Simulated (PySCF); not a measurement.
# 2-thiophenecarboxaldehyde: runs on many settings, part 2 of 2

PySCF 2.14.0. Atoms count from 0. The steps go on from the part before.

## Step 5: Spin-spin couplings: PBE0/def2-TZVP

The job: settings as JSON, then the geometry in Å.

```
{"job": {"kind": "j", "xc": "PBE0", "basis": "def2-TZVP", "scf": {"aux": "def2-qzvpp-jkfit", "conv": 1e-07}}, "charge": 0, "multiplicity": 1}
O      0.835759    -2.013214    -1.980083
C     -0.137947    -1.656166    -1.363188
C     -0.163031    -0.557636    -0.423180
C      0.875102     0.268126    -0.057142
C      0.496389     1.234669     0.885136
C     -0.821048     1.138836     1.228602
S     -1.624826    -0.128984     0.411518
H     -1.115683    -2.164163    -1.478075
H      1.864113     0.163274    -0.465176
H      1.165217     1.970426     1.294202
H     -1.368621     1.747504     1.921422
```

Method: PBE0/def2-TZVP indirect spin-spin coupling, non-relativistic, gas phase.

Output:

```text
final grid: 100488 points
cycle   1  E = -665.8693740103  dE =  1.413e+00  |g| = 8.041e-01  |ddm| = 3.038e+00
cycle   2  E = -665.2533105662  dE =  6.161e-01  |g| = 1.882e+00  |ddm| = 8.790e+00
cycle   3  E = -665.9974996301  dE = -7.442e-01  |g| = 1.316e-01  |ddm| = 7.952e+00
cycle   4  E = -665.9994284682  dE = -1.929e-03  |g| = 1.069e-01  |ddm| = 2.090e-01
cycle   5  E = -666.0020752382  dE = -2.647e-03  |g| = 2.761e-02  |ddm| = 1.092e-01
cycle   6  E = -666.0022854337  dE = -2.102e-04  |g| = 1.044e-02  |ddm| = 3.905e-02
cycle   7  E = -666.0023101188  dE = -2.469e-05  |g| = 3.048e-03  |ddm| = 1.521e-02
cycle   8  E = -666.0023119035  dE = -1.785e-06  |g| = 1.209e-03  |ddm| = 4.682e-03
cycle   9  E = -666.0023122140  dE = -3.105e-07  |g| = 5.224e-04  |ddm| = 3.238e-03
cycle  10  E = -666.0023122839  dE = -6.985e-08  |g| = 1.705e-04  |ddm| = 5.169e-04
converged SCF energy = -666.0023122839

Indirect spin-spin couplings (Hz)
  i      j    bonds     total        FC       PSO       DSO        SD
  0 O    1 C    1     36.349    18.461    17.947    -0.059         -
  0 O    2 C    2     -1.319    -1.991     0.651     0.021         -
  0 O    3 C    3     -1.832    -0.887    -0.946     0.000         -
  0 O    4 C    4      0.327     0.347    -0.054     0.034         -
  0 O    5 C    4     -0.406    -0.325    -0.124     0.043         -
  0 O    7 H    2     -4.011    -7.176     2.782     0.382         -
  1 C    2 C    1     65.652    68.213    -2.896     0.335         -
  1 C    3 C    2      2.179     1.596     0.577     0.006         -
  1 C    4 C    3      4.965     4.753     0.277    -0.064         -
  1 C    5 C    3      2.780     2.658     0.194    -0.072         -
  1 C    6 S    2      8.389     8.309     0.074     0.007         -
  1 C    7 H    1    160.206   159.857    -0.811     1.160         -
  1 C    8 H    3      2.722     2.814    -0.078    -0.015         -
  1 C   10 H    4      2.027     2.107     0.281    -0.361         -
  2 C    3 C    1     65.087    71.855    -7.073     0.305         -
  2 C    4 C    2      3.098     3.205    -0.139     0.033         -
  2 C    5 C    2      5.945     6.851    -0.944     0.038         -
  2 C    6 S    1    -15.773   -10.166    -5.663     0.056         -
  2 C    7 H    2     23.623    24.070    -0.473     0.025         -
  2 C    8 H    2      5.939     7.187    -1.054    -0.194         -
  2 C    9 H    3      8.817     8.972     0.308    -0.463         -
  2 C   10 H    3      4.276     4.570     0.215    -0.509         -
  3 C    4 C    1     58.571    63.793    -5.471     0.250         -
  3 C    5 C    2      1.859     1.906    -0.058     0.012         -
  3 C    6 S    2     -0.134     0.467    -0.597    -0.005         -
  3 C    7 H    3      4.319     4.301     0.446    -0.429         -
  3 C    8 H    1    162.874   161.936    -0.045     0.983         -
  3 C    9 H    2      4.532     5.514    -0.640    -0.342         -
  3 C   10 H    3      9.207     9.505     0.242    -0.540         -
  4 C    5 C    1     64.552    71.262    -6.957     0.247         -
  4 C    6 S    2     -1.466    -0.927    -0.531    -0.007         -
  4 C    7 H    4      0.660     0.766     0.246    -0.352         -
  4 C    8 H    2      4.630     5.562    -0.590    -0.342         -
  4 C    9 H    1    159.536   158.314     0.305     0.917         -
  4 C   10 H    2      3.513     4.651    -0.704    -0.434         -
  5 C    6 S    1    -17.242   -10.166    -7.120     0.044         -
  5 C    7 H    4     -0.222    -0.117     0.252    -0.357         -
  5 C    8 H    3     11.633    11.837     0.315    -0.519         -
  5 C    9 H    2      7.590     8.810    -0.851    -0.369         -
  5 C   10 H    1    175.311   174.419    -0.077     0.969         -
  6 S    7 H    3     -0.196    -0.180    -0.061     0.045         -
  6 S    8 H    3      1.277     1.384     0.040    -0.148         -
  6 S    9 H    3      1.821     1.943     0.030    -0.151         -
  6 S   10 H    2      8.728    10.067    -1.255    -0.085         -
  7 H    8 H    4     -0.709    -0.344     1.390    -1.756         -
  7 H    9 H    5      0.649     0.983     1.117    -1.451         -
  7 H   10 H    5     -0.497    -0.123     0.993    -1.366         -
  8 H    9 H    3      3.433     3.593     0.551    -0.710         -
  8 H   10 H    4      0.326     0.824     1.567    -2.065         -
  9 H   10 H    3      4.313     4.540     0.647    -0.874         -
```

Wall time 78 s (1 thread, shared host).

This basis has no tight s functions, so the Fermi-contact terms are rough.

Key values: J(C5,H10) 175.3 Hz, J(C3,H8) 162.9 Hz, J(C1,H7) 160.2 Hz.

## Step 6: Excited states and response: PBE0/pcSseg-0

Settings changed since step 5:

```diff
@@ -1,2 +1,2 @@
-{"job": {"kind": "j", "xc": "PBE0", "basis": "def2-TZVP", "scf": {"aux": "def2-qzvpp-jkfit", "conv": 1e-07}}, "charge": 0, "multiplicity": 1}
+{"job": {"kind": "uv", "xc": "PBE0", "basis": "pcSseg-0", "nstates": 6, "ntriplets": 2, "tda": false}, "charge": 0, "multiplicity": 1}
 O      0.835759    -2.013214    -1.980083
```

Method: TDDFT PBE0/pcSseg-0, vertical, gas phase, core orbitals frozen in the response.

Output:

```text
coarse grid: 10624 points
cycle   1  E = -664.6718000027  dE =  1.409e+00  |g| = 7.440e-01  |ddm| = 4.035e+00
cycle   2  E = -664.1100606533  dE =  5.617e-01  |g| = 1.792e+00  |ddm| = 3.767e+00
cycle   3  E = -664.7963825560  dE = -6.863e-01  |g| = 5.287e-02  |ddm| = 2.973e+00
cycle   4  E = -664.7962028381  dE =  1.797e-04  |g| = 6.338e-02  |ddm| = 1.499e-01
cycle   5  E = -664.7971918675  dE = -9.890e-04  |g| = 1.546e-02  |ddm| = 1.017e-01
cycle   6  E = -664.7972565811  dE = -6.471e-05  |g| = 5.155e-03  |ddm| = 2.887e-02
cycle   7  E = -664.7972619755  dE = -5.394e-06  |g| = 1.821e-03  |ddm| = 7.325e-03
final grid: 100488 points
cycle   8  E = -664.7897903539  dE = -6.967e-06  |g| = 9.744e-03  |ddm| = 2.722e-02
cycle   9  E = -664.7897398081  dE =  5.055e-05  |g| = 1.754e-02  |ddm| = 3.469e-02
cycle  10  E = -664.7898133626  dE = -7.355e-05  |g| = 1.861e-03  |ddm| = 2.347e-02
cycle  11  E = -664.7898140789  dE = -7.163e-07  |g| = 2.405e-04  |ddm| = 2.495e-03
cycle  12  E = -664.7898140916  dE = -1.271e-08  |g| = 1.557e-04  |ddm| = 6.056e-04
cycle  13  E = -664.7898140977  dE = -6.169e-09  |g| = 2.683e-05  |ddm| = 1.981e-04
cycle  14  E = -664.7898140979  dE = -1.668e-10  |g| = 1.229e-05  |ddm| = 5.144e-05
converged SCF energy = -664.7898140979

Static polarisability (au): isotropic 60.990, principal 27.468 68.423 87.078

Singlet excitations
state   eV       nm        f      main configurations
  1   3.6078    343.7   0.00012   H->L 0.95
  2   5.1727    239.7   0.26241   H-1->L 0.81, H-2->L 0.14
  3   5.3858    230.2   0.09087   H-2->L 0.80, H-1->L 0.15
  4   6.5645    188.9   0.00046   H->L+1 0.88
  5   7.0113    176.8   0.00164   H-3->L 0.66, H-1->L+2 0.33
  6   7.1245    174.0   0.00814   H-1->L+2 0.66, H-3->L 0.31

Triplet excitations (Tamm-Dancoff, eV): 3.0662 3.1983
```

Run time: 17 s. Hardware: 1 thread, shared host.

Frontier orbitals and where they lie:

```
orbital      eV                      atoms
 HOMO−3  -10.59    S6 68 %, C2 9 %, C3 7 %
 HOMO−2   -8.22  S6 52 %, C3 24 %, C4 24 %
 HOMO−1   -7.70  C2 34 %, C5 32 %, O0 14 %
   HOMO   -7.64   O0 74 %, H7 12 %, C2 9 %
   LUMO   -2.14  C5 19 %, O0 19 %, C1 19 %
 LUMO+1    0.37  C4 34 %, C5 23 %, C1 18 %
 LUMO+2    0.91  S6 42 %, C2 21 %, C5 19 %
```

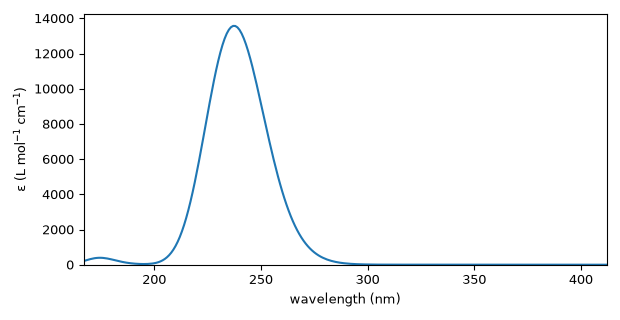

Absorption spectrum: each of the 6 states is a Gaussian band of 0.4 eV half-width at 1/e. Beyond the last state computed it falls off for lack of states.

Further results of this job:

```
           property  computed
  dipole moment (D)      3.44
polarisability (Å³)      9.04
 HOMO–LUMO gap (eV)      5.50
      −ε(HOMO) (eV)      7.64
```

## Step 7: Side by side: spin-spin couplings

Couplings (Hz), with basis size and wall time:

```
                        run  C5–H10  C4–H9  C3–H8  C1–H7  C4–C5  C2–C3  C3–C4  functions  time
PW91/STO-3G in acetonitrile   139.3  131.4  131.3  128.6   44.1   42.1   40.4         43  12 s
             PBE0/def2-TZVP   175.3  159.5  162.9  160.2   64.6   65.1   58.6        247  78 s
```

## Step 8: Outcome

This closing draws on all 2 parts.

| quantity | value |
| --- | --- |
| largest coupling of the table (PW91/STO-3G) | 1J(C,H) C5–H10, 139.3 Hz |
| 13C shifts against TMS (PBE0/Sadlej pVTZ) | 182.3, 156.2, 143.6, 132.2, 129.3 ppm |
| 1H shifts against TMS (PBE0/Sadlej pVTZ) | 10.72, 8.70, 7.92, 7.91 ppm |
| 17O shifts against H2O (PBE0/Sadlej pVTZ) | 600.1 ppm |
| shieldings of S (PBE0/Sadlej pVTZ) | S6 267.2 ppm |
| lowest singlet (PBE0/pcSseg-0) | 3.61 eV (344 nm), f = 0.000 |
| brightest single state of those computed | state 2, 5.17 eV, f = 0.262 |
| lowest triplet | 3.07 eV |
| range of J(C5,H10), mean over like pairs | 139.3 to 175.3 Hz |
| property runs in this session | 5, of which 1 failed and 1 gave unsound results |

What this shows: Single values in the summary come from the first run of each kind that ended normally (PW91/STO-3G; PBE0/Sadlej pVTZ; PBE0/pcSseg-0), which need not be the best level. A minimal basis gives no usable values, so read them as a test of settings alone. In the run at PW91/STO-3G, the largest coupling of the table is C5–H10, 139.3 Hz, of which the Fermi-contact term gives 138.9 Hz. Couplings across rotatable bonds belong to this one conformer; where others are populated, the observed values are averages. At PBE0/Sadlej pVTZ: The largest span, 1206 ppm, is at O0, where the paramagnetic term is -644 ppm. NICS(1)zz of -27 ppm above the planar ring from C2 marks a diatropic (aromatic) ring current. The first singlet state (HOMO→LUMO 0.95) lies at 3.61 eV and is dark; of the 6 states computed, the strongest absorption comes from state 2 at 5.17 eV. The lowest triplet lies 0.54 eV below the lowest singlet (triplets in Tamm-Dancoff, singlets in full TDDFT). The coupling C5–H10, as a mean over pairs of its kind, runs from 139.3 Hz (PW91/STO-3G in acetonitrile) to 175.3 Hz (PBE0/def2-TZVP). Couplings from bases without tight functions are rough.
